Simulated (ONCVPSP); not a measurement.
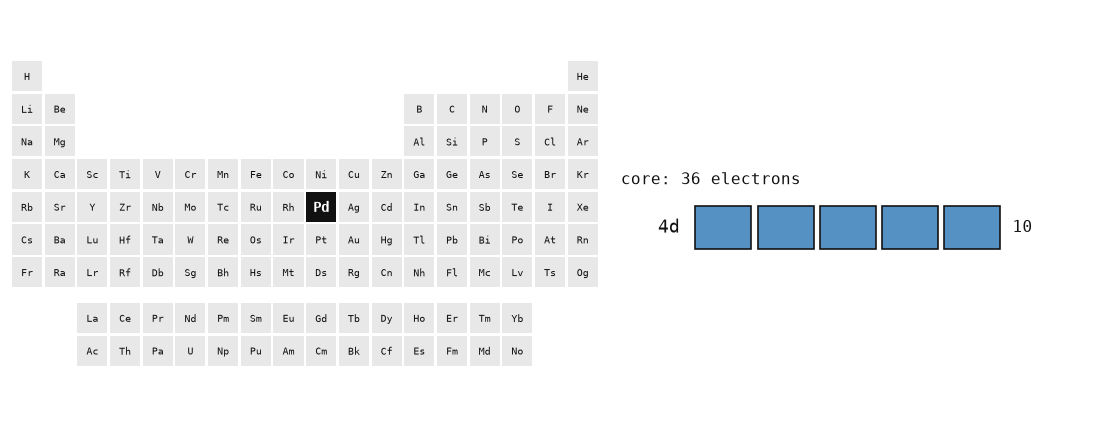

Left, the place of palladium in the periodic table; right, the valence shells of the reference configuration: a box for each of the 2l + 1 orbitals, shaded by the share of the shell that is filled, with the electron count at the right.

## Run report: Pd, pseudopotential generation

Palladium (Pd, Z = 46), core [Kr], reference valence 4d10, valence charge 10. Level asked for: ONCV potential, PBE, non-relativistic, made with ONCVPSP 4.0.1.

**Input**
```
# ATOM AND REFERENCE CONFIGURATION
# atsym  z   nc   nv     iexc    psfile
  Pd 46.00    8    1        4      upf
#
#   n    l    f
    1    0    2.00
    2    0    2.00
    2    1    6.00
    3    0    2.00
    3    1    6.00
    3    2   10.00
    4    0    2.00
    4    1    6.00
    4    2   10.00
#
# PSEUDOPOTENTIAL AND OPTIMIZATION
# lmax
    2
#
#   l,   rc,      ep,       ncon, nbas, qcut
    0    2.10    0.34    3    7    2.80
    1    1.90    0.03    5    8    5.10
    2    1.95    0.00    3    7    8.10
#
# LOCAL POTENTIAL
# lloc, lpopt,  rc(5),   dvloc0
    4    5    1.65    6.00
#
# VANDERBILT-KLEINMAN-BYLANDER PROJECTORs
# l, nproj, debl
    0    2    1.90
    1    2    0.50
    2    3    1.10
#
# MODEL CORE CHARGE
# icmod, fcfact, rcfact
    3    6.00    1.20
#
# LOG DERIVATIVE ANALYSIS
# epsh1, epsh2, depsh
   -2.00    5.00    0.02
#
# OUTPUT GRID
# rlmax, drl
    6.00    0.01
#
# TEST CONFIGURATIONS
# ncnf
    4
# nvcnf
#   n    l    f
    1
    4    2    9.00
#
    1
    4    2    8.00
#
    1
    4    2    7.00
#
    1
    4    2    6.00
#
```

The log's header says scalar-relativistic, as this program prints it for non-relativistic runs too.

Hardware: 1 CPU thread, shared host.

Command:
```bash
oncvpspnr.x < Pd.dat > Pd.out
```

**Output (extracts)**
```
ONCVPSP  (Optimized Norm-Conservinng Vanderbilt PSeudopotential)
scalar-relativistic version 4.0.1

#   n    l    f        energy (Ha)
    1    0    2.00    -8.6118565E+02
    2    0    2.00    -1.2321886E+02
    2    1    6.00    -1.1444290E+02
    3    0    2.00    -2.2095708E+01
    3    1    6.00    -1.8588955E+01
    3    2   10.00    -1.2117051E+01
    4    0    2.00    -2.8874072E+00
    4    1    6.00    -1.8095362E+00
    4    2   10.00    -1.5105922E-01

Reference configufation results
  iterations    30
  all-electron total energy (Ha)   -4.93979104D+03

Begin loop to  construct optimized pseudo wave functions
and semi-local pseudopoentials for all angular momenta

WARNING wellstate: moderately localized bound state found for n= 5 l=  0
WARNING scattering state with energy  0.05000000
WARNING will be used for the first projector

   Wellstate for l =  0  n =  5
     eigenvalue =   0.0500
     asymptotic potential =   0.5500
     half-point radius =  3.4045

   Wellstate for l =  0  n =  7
     eigenvalue =   1.9500
     asymptotic potential =   2.4500
     half-point radius =  4.5527

Calculating optimized projector #   1

 for l=   0

    Fraction of norm inside rc  0.254776
    Optimizing pswf for qcut=   2.81 a_B^-1,  ecut=   3.94 Ha
    Residual kinetic energy error=  4.04D-04 Ha
 ERROR pspot:  first pseudo wave function has node,          program will stop
 ERROR pspot: try changing psp parameters for this l
```

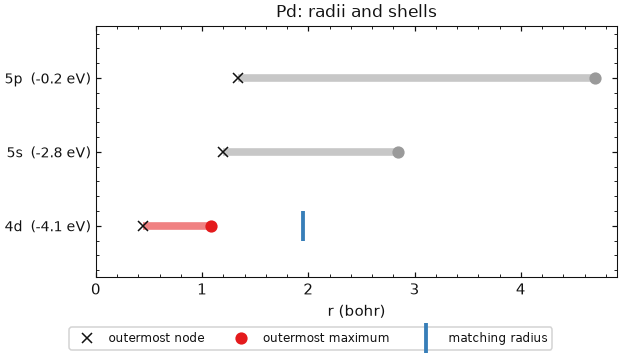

Outer shells of the all-electron reference atom: each bar runs from the outermost node (or the nucleus) to the outermost maximum of u(r); the tick is the radius chosen for the pseudo-wave. Shells without a tick have no pseudo-wave of their own. Levels, nodes and maxima are from ld1.x, non-relativistic.

- Radii against the shells: 4d: 1.95 bohr, outside the maximum.

**Outcome**

- outcome: ended with an error

**Diagnosis**

The generator stopped with the message “ERROR pspot: first pseudo wave function has node, program will stop”. In words: the optimised pseudo-wave of the first projector has a node, so the radial equation cannot be inverted for a potential. It was at work on the s channel when it stopped.

The ONCVPSP run behind this lasted 0.36 s of wall time on one thread (processor not recorded).
